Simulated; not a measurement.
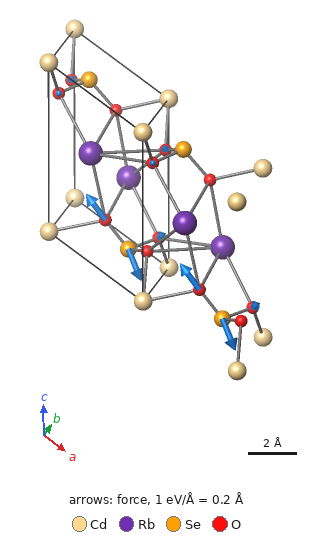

Starting geometry of crystalline Rb₂CdSe₂O₆ (a generated structure, set up in P1) with the computed forces as blue arrows. The picture is a ball-and-stick view of the cell of the calculation, reduced to other axes, repeated 2 × 1 × 1 with one cell outlined, seen slightly off an axis. Lengths and directions refer to the drawn axes.

The start is a swapped structure.

Computed with DFT, PAW plane waves, r2SCAN.

Input file:
```yaml
crystal:
  lattice:
    - [5.77433194, 0.0189209, 0.10909909]
    - [-2.8707802, 4.96537219, -0.11805603]
    - [-2.75731598, 1.56521, 6.55281204]
  atoms:
    - { symbol: Cd, position: [0.997575, 0.992784, 0.004073] }
    - { symbol: Rb, position: [0.81482, 0.189035, 0.417013] }
    - { symbol: Rb, position: [0.200212, 0.806876, 0.586782] }
    - { symbol: Se, position: [0.622426, 0.360089, 0.884525] }
    - { symbol: Se, position: [0.381779, 0.640029, 0.127802] }
    - { symbol: O, position: [0.759379, 0.250935, 0.777665] }
    - { symbol: O, position: [0.734907, 0.692888, 0.767834] }
    - { symbol: O, position: [0.283336, 0.25238, 0.776901] }
    - { symbol: O, position: [0.277155, 0.749494, 0.2326] }
    - { symbol: O, position: [0.715809, 0.74346, 0.222449] }
    - { symbol: O, position: [0.266959, 0.29382, 0.232117] }
kpoints:
  mp_grid: { grid: [4, 4, 3], shift: [0.0, 0.5, 0.0] }
magnetization:
  spin_polarized: false
scf:
  occupations: { method: gaussian, width: 0.1207 }
  lower_state_search: "off"
hamiltonian:
  pseudopotentials: { kind: paw }
  xc: r2scan
basis:
  ecutwfc: 500
  fft_grid_basis: typed
relax:
  max_steps: 60
  cell: { p_target: 20.0 }
output:
  forces: true
  stress: true
  eigenvalues: true
  populations: true
  elf: true
  write_potential: true
  volumetric_format: npy
  dos:
    e_range: [-12, 8]
    de: 0.05
    projected: { site_lists: { Cd: [Cd], O: [O], Rb: [Rb], Se: [Se] } }
  bader: false
checkpoint:
  read: saved_state
```

Launched with:
```bash
dft run input.yaml --threads 2 --pin off --max-ram 2560MiB --backend cpu --events-out ev --progress --plain --runs-dir out
```

### Is this structure relaxed? If not, where do the atoms go?

It isn't relaxed: the largest force vector, on Se5, is 7.33 eV/Å. The final displacements follow the starting forces only in part (cosine between the two patterns 0.41). Over 5 accepted moves (6 points after the start) the energy rises by 112 meV per atom. With the target pressure of 20 GPa, the enthalpy E + pV changes by −344 meV per atom. Largest force component: 5.3 eV/Å at the start, 0.0066 eV/Å at the end. The pressure goes from 3.77 to 20.01 GPa. The SCF was repeated once at an unchanged geometry on a basis and grid sized afresh for the cell, which shifted the energy by 1.8 meV per atom at most. The largest move relative to the cell is that of O10, 0.21 Å roughly along [1 1 1]. Largest moves by element: O 0.21 Å, Rb 0.09 Å, Se 0.09 Å, Cd 0.04 Å. The volume changes by −21.1 %, with a 5.737 → 5.417 Å (−5.6 %), b 5.768 → 5.418 Å (−6.1 %), c 7.280 → 6.680 Å (−8.2 %), α 90.4° → 90.0°, β 110.9° → 113.9°, γ 119.7° → 120.0°. Near-neighbour distances that change, for instance: Rb3–Se5 3.585 → 3.119 Å, Rb3–O10 3.052 → 2.619 Å, Rb2–Se4 3.533 → 3.119 Å, Rb2–O7 3.031 → 2.619 Å. Among the angles between lasting bonds that change: Rb2–O10–Rb2 131.1° → 144.3°, Rb3–O8–Rb3 132.4° → 144.3°, Rb2–O11–Rb2 133.2° → 144.3°. The space group (tolerance 0.01 Å) goes from P1 (No. 1) to R-3m (No. 166). The run took 4.9 min on 2 threads of Arm Neoverse V2, with other jobs on the host, peak memory 0.99 GiB.
